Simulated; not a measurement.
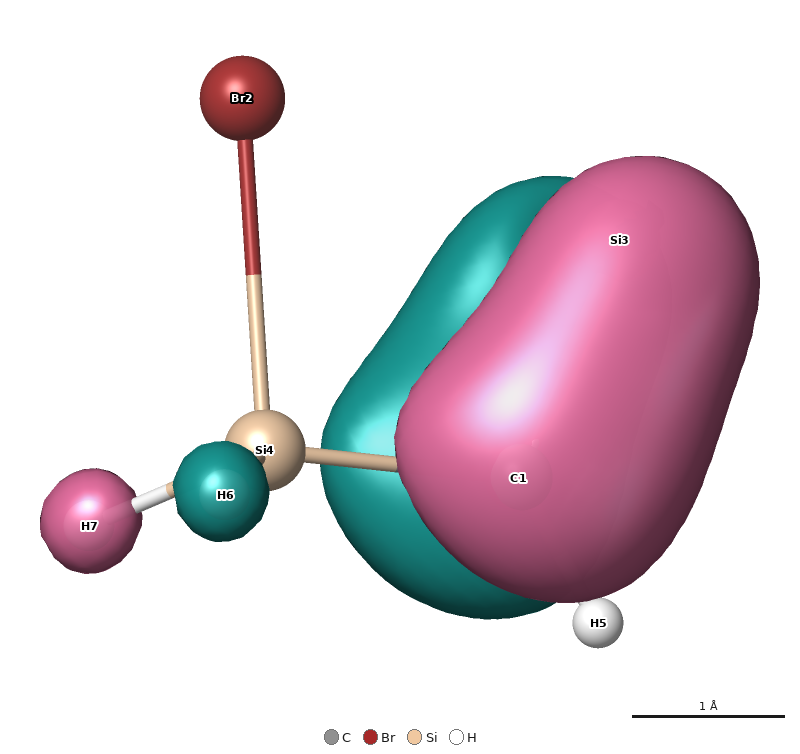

*CH3BrSi2. The HOMO at ±0.15 Å⁻³ᐟ² (teal and pink are the two phases), seen at a tilt.*

Geometry: r2SCAN-D4/def2-SVP.

These are results of an electronic-structure code, isolated molecule in a Gaussian basis; Kohn-Sham density functional theory, functional PBE0, not measurements.

```xyz
7

C    -1.4261    1.5789   -0.0366
Br   -2.5107    1.9494    2.8771
Si   -2.6692    2.7841    0.2019
Si   -1.0214    0.7739    1.5260
H    -0.9568    1.3435   -1.0007
H     0.3119    1.0123    2.1530
H    -1.3875   -0.6582    1.7330
```

### What is the character of this orbital?

Its weight (Hirshfeld) is mainly on C1 (about 45 %) and Si3 (about 30 %); π-bonding across C1–Si3. Its energy is −6.83 eV.

Run time: the run behind this (7 atoms in its input) took 36 s on one thread of AMD EPYC (Zen 3). The host was shared, and the program was a development build.
